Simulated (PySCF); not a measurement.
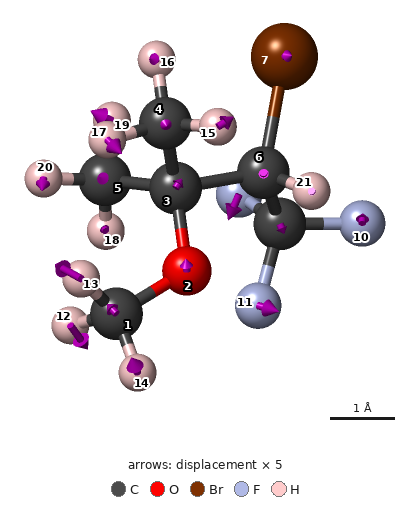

This is a relaxation of C6H10BrF3O. The starting structure is drawn; purple arrows show the displacements, 5 times their true length. The two geometries are superimposed by the best rigid fit.

The picture is a ball-and-stick view, seen from a free direction.

The start comes from GFN2-xTB. Its atoms were then displaced at random by about 0.01 Å.

These are results of PySCF 2.14.0, density-fitted response routines, PBE0-D3(BJ)/def2-SVP geometry optimisation, gas phase, not measurements. 

Atoms of which element are displaced furthest, and by how much?

Hydrogen: up to 0.16 Å, against 0.09 Å for fluorine.

What did the optimiser do to the structure, and how much energy did it gain?

The energy falls by 14.2 kJ/mol in 11 geometry steps. An H atom moves most after the best rigid fit: 0.16 Å. By element the largest moves are H 0.16 Å, F 0.09 Å, C 0.05 Å, O 0.04 Å, Br 0.04 Å. Near-neighbour distances that change, for instance: C–H 1.141 → 1.106 Å, C–H 1.067 → 1.098 Å, C–F 1.314 → 1.335 Å, C–F 1.349 → 1.330 Å. Among the angles between lasting bonds that change: O–C–C 112.1° → 108.7°, C–C–C 107.6° → 110.5°, Br–C–C 105.1° → 107.5°.

The PBE0-D3(BJ)/def2-SVP geometry optimisation behind this (21 atoms in its input) took 2 min of wall time on 2 threads of AMD EPYC 9R45, with a peak memory of 1.3 GiB. The host was shared, so the time is rough.
